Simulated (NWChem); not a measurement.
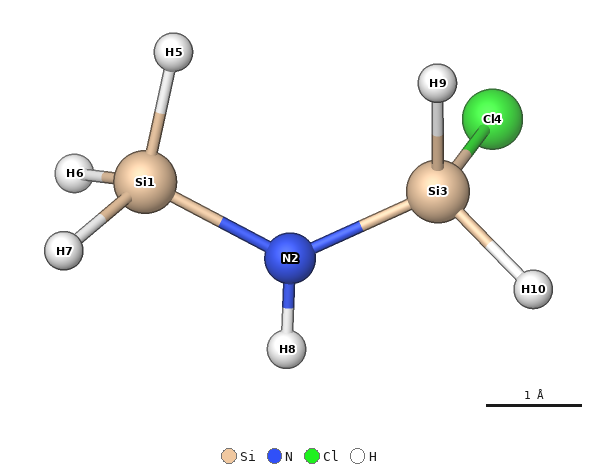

**Figure 1.** The structure as given in the input (ball-and-stick view, seen on its broad side; atoms are numbered from 1 in the order of the input).

## Molecular dynamics, with input and output: Si2NH6Cl

Si2NH6Cl, SMILES [SiH3]N[SiH2]Cl, computed with B3P86/3-21G, UKS (NWChem 7.3.0).

The geometry comes from this level: PBE0-D4/def2-TZVP.

## Input
```python
from ase.io import read
from ase.calculators.nwchem import NWChem
from ase import units
import numpy as np
from ase.md.velocitydistribution import MaxwellBoltzmannDistribution, Stationary, ZeroRotation
from ase.md.verlet import VelocityVerlet

system = read('clh6nsi2.sdf')

calc = NWChem(
    label='clh6nsi2',
    theory='dft',
    memory='2200 mb',
    basis='3-21G',
    basispar='spherical bse',
    dft={'xc': 'b3p86', 'mult': '1', 'odft': None, 'grid': 'coarse', 'smear': '0.001', 'mulliken': None, 'print': 'low'},
)
system.calc = calc

MaxwellBoltzmannDistribution(system, temperature_K=500, rng=np.random.default_rng(75187))
Stationary(system)
ZeroRotation(system)
dyn = VelocityVerlet(system, timestep=0.25 * units.fs, trajectory="opt.traj", logfile="-")
dyn.run(10)
```

## File clh6nsi2.sdf
```

     RDKit          3D

 10  9  0  0  0  0  0  0  0  0999 V2000
   -0.3751    1.4537    0.4547 Si  0  0  0  0  0  4  0  0  0  0  0  0
    0.2078   -0.1711    0.6168 N   0  0  0  0  0  0  0  0  0  0  0  0
    0.4793   -1.3076   -0.6293 Si  0  0  0  0  0  4  0  0  0  0  0  0
   -1.2238   -2.3398   -1.1755 Cl  0  0  0  0  0  0  0  0  0  0  0  0
   -0.2926    1.7919   -0.9874 H   0  0  0  0  0  0  0  0  0  0  0  0
   -1.7805    1.5979    0.9195 H   0  0  0  0  0  0  0  0  0  0  0  0
    0.4650    2.3890    1.2482 H   0  0  0  0  0  0  0  0  0  0  0  0
    0.2235   -0.5459    1.5558 H   0  0  0  0  0  0  0  0  0  0  0  0
    0.9369   -0.5901   -1.8369 H   0  0  0  0  0  0  0  0  0  0  0  0
    1.4425   -2.3291   -0.1630 H   0  0  0  0  0  0  0  0  0  0  0  0
  2  1  1  0
  3  2  1  0
  4  3  1  0
  5  1  1  0
  6  1  1  0
  7  1  1  0
  8  2  1  0
  9  3  1  0
 10  3  1  0
M  END
$$$$
```

## File clh6nsi2.nwi
```
title "clh6nsi2"

permanent_dir clh6nsi2

scratch_dir clh6nsi2

start clh6nsi2

geometry units angstrom nocenter noautosym noautoz
  Si -3.7526210276383171e-01 1.4418384484220566e+00 4.4397832361680972e-01
  N  2.0255827934003831e-01 -1.7612167756689626e-01 6.3745434727045280e-01
  Si 4.8038167174770019e-01 -1.2883345758833726e+00 -6.3071891600384966e-01
  Cl -1.2269925080375277e+00 -2.3388774415187714e+00 -1.1734425633499779e+00
  H  -2.1629741476180198e-01 1.6824618270499960e+00 -1.0072843868388455e+00
  H  -1.7640279286466256e+00 1.5568495698920131e+00 9.5715653479549667e-01
  H  4.7842328586775174e-01 2.3799097240891776e+00 1.2934407536013464e+00
  H  2.1244358035623159e-01 -4.8769163466295190e-01 1.5671857610951656e+00
  H  9.8991826299815178e-01 -6.4847590700719415e-01 -1.8716190141059348e+00
  H  1.4538339190161105e+00 -2.3383059670438762e+00 -2.2378363387060560e-01
end

memory 2200 mb

basis spherical bse noprint
   * library 3-21G
end

dft
  xc b3p86
  mult 1
  odft
  grid coarse
  smear 0.001
  mulliken
  print low
end

task dft gradient
```

Run on 1 thread of Intel Xeon @ 2.90GHz (Ice Lake), 16 GiB of memory available, shared host.

Run as:
```bash
export ASE_NWCHEM_COMMAND="nwchem PREFIX.nwi > PREFIX.nwo"
python run.py
```

## Log
```
DeprecationWarning: Use thermalize_momenta
Time[ps]      Etot[eV]     Epot[eV]     Ekin[eV]    T[K]
0.0000      -29744.9904  -29745.5801       0.5898   456.3
0.0003      -29744.9904  -29745.5752       0.5849   452.5
0.0005      -29744.9903  -29745.5670       0.5767   446.1
0.0007      -29744.9903  -29745.5561       0.5658   437.7
0.0010      -29744.9902  -29745.5435       0.5533   428.0
0.0013      -29744.9901  -29745.5303       0.5402   417.9
0.0015      -29744.9901  -29745.5177       0.5276   408.2
0.0018      -29744.9901  -29745.5064       0.5163   399.5
0.0020      -29744.9901  -29745.4970       0.5070   392.2
0.0022      -29744.9901  -29745.4897       0.4997   386.6
0.0025      -29744.9901  -29745.4842       0.4941   382.2
```

## Trajectory as extended XYZ (Å, eV, eV/Å), 10 of the 11 frames kept, from step=0 to step=10
```
10
Properties=species:S:1:pos:R:3:forces:R:3 step=0 time_fs=0.0 energy=-29745.58015
Si   -0.3751    1.4537    0.4547   -0.2550   0.8860   0.0143
N     0.2078   -0.1711    0.6168    0.0630  -0.3200   0.4615
Si    0.4793   -1.3076   -0.6293    1.8029   0.3905  -0.0905
Cl   -1.2238   -2.3398   -1.1755   -1.7966  -1.1453  -0.6377
H    -0.2926    1.7919   -0.9874    0.0099   0.0815  -0.2075
H    -1.7805    1.5979    0.9195   -0.2455   0.0915   0.0393
H     0.4650    2.3890    1.2482    0.1117   0.2029   0.0919
H     0.2235   -0.5459    1.5558    0.1201  -0.1347   0.4547
H     0.9369   -0.5901   -1.8369    0.0528   0.0982  -0.1801
H     1.4425   -2.3291   -0.1630    0.1368  -0.1505   0.0540
10
Properties=species:S:1:pos:R:3:forces:R:3 step=1 time_fs=0.2 energy=-29745.57525
Si   -0.3751    1.4524    0.4536   -0.1902   0.9207   0.0801
N     0.2073   -0.1716    0.6190    0.0650  -0.2037   0.1353
Si    0.4792   -1.3057   -0.6294    1.8111   0.3431  -0.0801
Cl   -1.2240   -2.3396   -1.1752   -1.7877  -1.1309  -0.6342
H    -0.2848    1.7805   -0.9887   -0.0065   0.1121  -0.2290
H    -1.7780    1.5934    0.9233   -0.2689   0.1062   0.0250
H     0.4664    2.3879    1.2530    0.0715   0.1676   0.0417
H     0.2219   -0.5384    1.5532    0.1377  -0.2930   0.7600
H     0.9422   -0.5964   -1.8401    0.0373   0.1216  -0.1667
H     1.4433   -2.3297   -0.1694    0.1309  -0.1436   0.0680
10
Properties=species:S:1:pos:R:3:forces:R:3 step=2 time_fs=0.5 energy=-29745.56698
Si   -0.3751    1.4511    0.4525   -0.1283   0.9565   0.1435
N     0.2067   -0.1721    0.6211    0.0680  -0.0922  -0.1850
Si    0.4792   -1.3038   -0.6296    1.8202   0.2945  -0.0710
Cl   -1.2242   -2.3395   -1.1750   -1.7776  -1.1159  -0.6304
H    -0.2771    1.7691   -0.9901   -0.0228   0.1416  -0.2468
H    -1.7757    1.5890    0.9272   -0.2894   0.1204   0.0100
H     0.4679    2.3869    1.2578    0.0312   0.1320  -0.0090
H     0.2204   -0.5311    1.5511    0.1544  -0.4455   1.0584
H     0.9476   -0.6026   -1.8433    0.0210   0.1436  -0.1509
H     1.4443   -2.3304   -0.1757    0.1234  -0.1351   0.0813
10
Properties=species:S:1:pos:R:3:forces:R:3 step=3 time_fs=0.8 energy=-29745.55606
Si   -0.3751    1.4499    0.4514   -0.0697   0.9929   0.2041
N     0.2062   -0.1726    0.6233    0.0722   0.0096  -0.4861
Si    0.4792   -1.3019   -0.6297    1.8302   0.2443  -0.0632
Cl   -1.2245   -2.3393   -1.1748   -1.7661  -1.1000  -0.6263
H    -0.2693    1.7578   -0.9917   -0.0392   0.1698  -0.2605
H    -1.7736    1.5846    0.9310   -0.3067   0.1343  -0.0059
H     0.4694    2.3859    1.2626   -0.0088   0.0967  -0.0597
H     0.2190   -0.5240    1.5495    0.1699  -0.5869   1.3370
H     0.9529   -0.6088   -1.8467    0.0039   0.1643  -0.1330
H     1.4453   -2.3312   -0.1819    0.1145  -0.1250   0.0937
10
Properties=species:S:1:pos:R:3:forces:R:3 step=4 time_fs=1.0 energy=-29745.54348
Si   -0.3752    1.4487    0.4503   -0.0151   1.0296   0.2615
N     0.2057   -0.1732    0.6255    0.0777   0.0967  -0.7544
Si    0.4793   -1.2999   -0.6299    1.8409   0.1925  -0.0569
Cl   -1.2247   -2.3392   -1.1745   -1.7535  -1.0835  -0.6218
H    -0.2616    1.7466   -0.9935   -0.0556   0.1967  -0.2699
H    -1.7716    1.5804    0.9348   -0.3207   0.1476  -0.0228
H     0.4709    2.3851    1.2673   -0.0480   0.0622  -0.1100
H     0.2177   -0.5173    1.5488    0.1842  -0.7123   1.5819
H     0.9583   -0.6148   -1.8501   -0.0140   0.1838  -0.1131
H     1.4464   -2.3321   -0.1881    0.1042  -0.1133   0.1055
10
Properties=species:S:1:pos:R:3:forces:R:3 step=6 time_fs=1.5 energy=-29745.51768
Si   -0.3752    1.4463    0.4482    0.0800   1.1022   0.3646
N     0.2046   -0.1742    0.6297    0.0937   0.2105  -1.1388
Si    0.4795   -1.2961   -0.6301    1.8641   0.0837  -0.0490
Cl   -1.2254   -2.3390   -1.1741   -1.7245  -1.0487  -0.6120
H    -0.2463    1.7246   -0.9974   -0.0889   0.2466  -0.2752
H    -1.7683    1.5721    0.9424   -0.3382   0.1728  -0.0592
H     0.4737    2.3834    1.2766   -0.1225  -0.0028  -0.2073
H     0.2155   -0.5052    1.5503    0.2080  -0.8974   1.9177
H     0.9690   -0.6266   -1.8572   -0.0518   0.2190  -0.0678
H     1.4487   -2.3340   -0.2003    0.0801  -0.0860   0.1270
10
Properties=species:S:1:pos:R:3:forces:R:3 step=7 time_fs=1.8 energy=-29745.50640
Si   -0.3752    1.4451    0.4471    0.1200   1.1372   0.4100
N     0.2041   -0.1747    0.6317    0.1042   0.2314  -1.2337
Si    0.4796   -1.2941   -0.6303    1.8763   0.0267  -0.0476
Cl   -1.2257   -2.3390   -1.1740   -1.7082  -1.0304  -0.6066
H    -0.2387    1.7138   -0.9997   -0.1058   0.2696  -0.2709
H    -1.7669    1.5681    0.9462   -0.3418   0.1847  -0.0788
H     0.4751    2.3826    1.2811   -0.1571  -0.0326  -0.2536
H     0.2145   -0.5000    1.5528    0.2174  -0.9508   1.9873
H     0.9743   -0.6323   -1.8607   -0.0715   0.2349  -0.0429
H     1.4499   -2.3350   -0.2063    0.0666  -0.0705   0.1368
10
Properties=species:S:1:pos:R:3:forces:R:3 step=8 time_fs=2.0 energy=-29745.49704
Si   -0.3752    1.4440    0.4461    0.1546   1.1708   0.4510
N     0.2036   -0.1752    0.6337    0.1163   0.2267  -1.2553
Si    0.4798   -1.2922   -0.6304    1.8886  -0.0321  -0.0478
Cl   -1.2261   -2.3389   -1.1738   -1.6908  -1.0116  -0.6011
H    -0.2311    1.7032   -1.0020   -0.1229   0.2912  -0.2621
H    -1.7657    1.5642    0.9499   -0.3420   0.1960  -0.0993
H     0.4763    2.3817    1.2854   -0.1895  -0.0602  -0.2979
H     0.2137   -0.4953    1.5564    0.2250  -0.9767   1.9830
H     0.9796   -0.6378   -1.8644   -0.0915   0.2500  -0.0168
H     1.4512   -2.3361   -0.2122    0.0522  -0.0540   0.1462
10
Properties=species:S:1:pos:R:3:forces:R:3 step=9 time_fs=2.2 energy=-29745.48973
Si   -0.3752    1.4429    0.4450    0.1838   1.2025   0.4876
N     0.2031   -0.1757    0.6356    0.1300   0.1977  -1.2028
Si    0.4801   -1.2903   -0.6306    1.9008  -0.0926  -0.0498
Cl   -1.2265   -2.3389   -1.1736   -1.6724  -0.9923  -0.5953
H    -0.2237    1.6927   -1.0046   -0.1402   0.3117  -0.2488
H    -1.7648    1.5605    0.9536   -0.3388   0.2068  -0.1207
H     0.4774    2.3808    1.2895   -0.2195  -0.0852  -0.3398
H     0.2130   -0.4912    1.5612    0.2308  -0.9757   1.9042
H     0.9848   -0.6432   -1.8680   -0.1119   0.2641   0.0102
H     1.4525   -2.3372   -0.2180    0.0373  -0.0368   0.1550
10
Properties=species:S:1:pos:R:3:forces:R:3 step=10 time_fs=2.5 energy=-29745.48419
Si   -0.3753    1.4418    0.4440    0.2076   1.2321   0.5199
N     0.2026   -0.1761    0.6374    0.1452   0.1467  -1.0802
Si    0.4804   -1.2883   -0.6307    1.9126  -0.1546  -0.0534
Cl   -1.2270   -2.3389   -1.1734   -1.6528  -0.9727  -0.5893
H    -0.2163    1.6825   -1.0073   -0.1577   0.3308  -0.2312
H    -1.7640    1.5569    0.9572   -0.3324   0.2171  -0.1429
H     0.4784    2.3799    1.2934   -0.2469  -0.1075  -0.3792
H     0.2124   -0.4877    1.5672    0.2349  -0.9502   1.7549
H     0.9899   -0.6485   -1.8716   -0.1324   0.2773   0.0379
H     1.4538   -2.3383   -0.2238    0.0219  -0.0190   0.1636
```

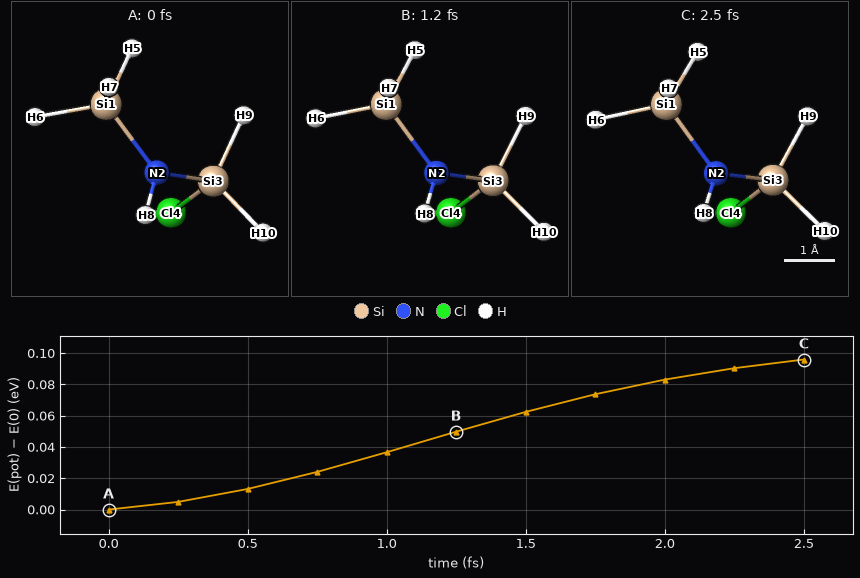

**Figure 2.** Frames of the molecular dynamics (ball-and-stick, seen at a tilt) above the curves, on which the letters mark them. The trajectory kept here has 11 frames over 2.5 fs. The potential energy ends 0.096 eV above its first value. After an unweighted best fit of the last frame on the first, the root-mean-square displacement is 0.06 Å, and H5 has moved furthest (0.11 Å).

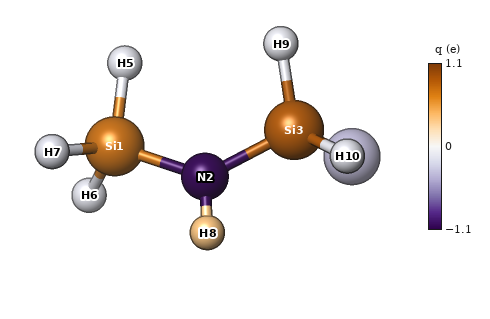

**Figure 3.** Mulliken charges, as the colour of each atom (ball-and-stick view, seen at a tilt; atoms are numbered from 1 in the order of the input). By element: Si +0.79 to +0.90, N −1.07, Cl −0.40 and H −0.13 to +0.36 e.

## Summary

- outcome: finished
- trajectory: 11 frames kept, 2.5 fs
- potential energy (last step): −1093.126390 hartree
- largest force (last step): 2.009 eV/Å
- wall time: 65 s
- peak memory: 0.11 GiB

## Remarks

Settings chosen away from the usual ones: smear set to 0.001. So short a trajectory is not equilibrated.
